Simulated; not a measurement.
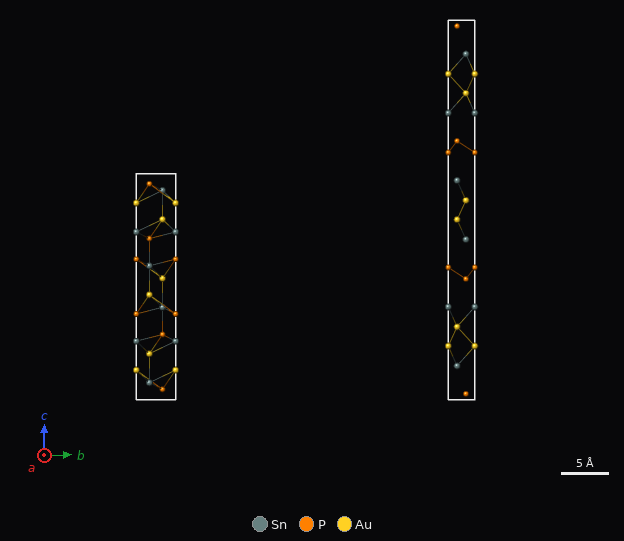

Two geometries of solid SnPAu (built on the YOF-166 type type), drawn at one scale. One is the start of a relaxation, the other its converged end. The picture is a ball-and-stick view of the conventional cell (3 times the calculation's cell), seen along the a axis. Lengths and directions refer to the drawn axes.

Computed with DFT, PBEsol, plane waves, PAW. (plane-wave cutoff 420 eV; k-point mesh 6 × 6 × 6; occupations fermi dirac; smearing width 0.03 eV; no spin polarisation; cell and atoms relaxed; force threshold 0.01 eV/Å; at most 120 steps)

### Which of the two is the end point?

The right one is the relaxed one. The largest moves relative to the cell, 1.23 Å, are those of P atoms. By element the largest moves are P 1.23 Å, Sn 0.57 Å, Au 0.44 Å. Cell: a = b 4.872 → 3.283 Å (−32.6 %), c 24.247 → 40.672 Å (+67.7 %). Volume −23.9 %. Near-neighbour distances that change, for instance: Au–P 3.487 → 5.467 Å, P–P 3.575 → 2.261 Å, P–Sn 2.919 → 4.231 Å, Au–Sn 3.101 → 4.198 Å. New bonds form, among them: P–P (3.58 → 2.26 Å). Bonds break, among them: Au–Sn (3.10 → 4.20 Å), P–Sn (2.92 → 4.23 Å). Among the angles between lasting bonds that change: Sn–Au–Sn 102.7° → 70.3°, Au–Sn–Au 102.7° → 70.3°. The space group stays R-3m (No. 166). The energy falls by 530 meV per atom in 35 accepted moves (44 points after the start). Largest force component: 0.34 eV/Å at the start, 0.00043 eV/Å at the end. The pressure goes from −10.61 to 0.01 GPa. The line search rejected the trial steps at points 10, 12, 17, 25, 30 of the run. The SCF was repeated 4 times at an unchanged geometry on a basis and grid sized afresh for the cell, which shifted the energy by 19.2 meV per atom at most.

The PBEsol relaxation behind this (6 atoms in its input) took 5.2 min (wall time) on 2 threads of Arm Neoverse V2, with a peak memory of 0.59 GiB. Command: `dft run input.yaml --threads 2 --pin off --max-ram 2211MiB --backend cpu --events-out ev --progress --plain --runs-dir out`. The host was shared with other jobs. The program was a development build.
